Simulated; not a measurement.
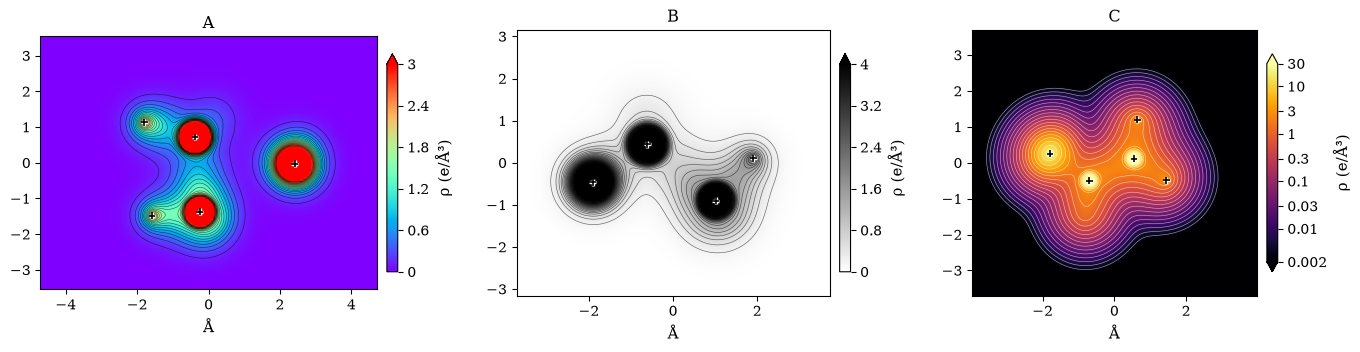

The electron density of 3 systems, each on a plane through atoms (crosses mark nuclei in the plane).

Level of theory: RKS PBE0-D4/def2-TZVPP.

System 1: Br···C2H4F, the plane of atoms H3, C2 and C5. A transition-state structure; geometry: PBE0-D4/def2-TZVP.

```json
{"atom": "Br", "x (Å)": "0.1428", "y (Å)": "-2.3244", "z (Å)": "-0.6189"}
{"atom": "C", "x (Å)": "-0.4486", "y (Å)": "0.3037", "z (Å)": "-0.5620"}
{"atom": "H", "x (Å)": "0.0235", "y (Å)": "0.4343", "z (Å)": "-1.5270"}
{"atom": "H", "x (Å)": "-1.4851", "y (Å)": "0.0002", "z (Å)": "-0.5287"}
{"atom": "C", "x (Å)": "0.2391", "y (Å)": "0.5300", "z (Å)": "0.6196"}
{"atom": "F", "x (Å)": "1.4646", "y (Å)": "1.0820", "z (Å)": "0.5560"}
{"atom": "H", "x (Å)": "-0.2745", "y (Å)": "0.7153", "z (Å)": "1.5590"}
{"atom": "H", "x (Å)": "0.3384", "y (Å)": "-0.7411", "z (Å)": "0.5019"}
```

System 2: F2H2SSi···H2O, the plane of atoms H5, Si1 and S7. The product side of a reaction path; geometry: PBE0-D4/def2-TZVP.

```xyz
9

Si   -0.4724    0.8272   -0.0245
O     0.6578   -1.7829    0.4878
F    -1.6682   -0.2219   -0.0180
F     0.1114    0.8367    1.4552
H    -1.0688    2.1552   -0.2583
H    -0.1832   -2.2467    0.5181
S     0.9798    0.4244   -1.4896
H     0.8878   -1.6074    1.4042
H     0.7560    1.6154   -2.0750
```

System 3: F2H2SSi, the plane of atoms F3, Si1 and S5. The product side of a reaction path; geometry: PBE0-D4/def2-TZVP.

```xyz
6

Si    0.2101   -0.4249    0.0896
F    -1.0193   -1.0947    0.8311
F     0.8171   -1.4925   -0.9081
H     1.2045   -0.0890    1.1206
S    -0.3989    1.2008   -1.1025
H    -0.8135    1.9005   -0.0306
```

Which map belongs to which system?

Answer. Panel A is system 2, F2H2SSi···H2O: the plane holds Si, O, H and S. Si1···O2 (2.89 Å): the density falls to about 0.09 e/Å³ on the way. Panel B is system 3, F2H2SSi: the plane holds Si, F, S and H. Si–F (1.58 Å): ρ at the midpoint is about 1.2 e/Å³. Panel C is system 1, Br···C2H4F: the plane holds C, H and F. C–F (1.35 Å): the density is about 2.3 e/Å³ at the midpoint, with its minimum of 1.8 e/Å³ about 0.5 Å from C.

Timing: 3 timed runs behind this (PBE0-D4/def2-TZVPP; inputs of 6 to 9 atoms) needed 2 to 2.6 s of wall time each, on 2 to 4 threads of Arm Neoverse V1. Launch command of the longest: `dft run in.yaml --threads 2 --pin off --events-out ev --progress --plain --max-ram 4352MiB`. The hosts were shared with other jobs. The program was a development build.
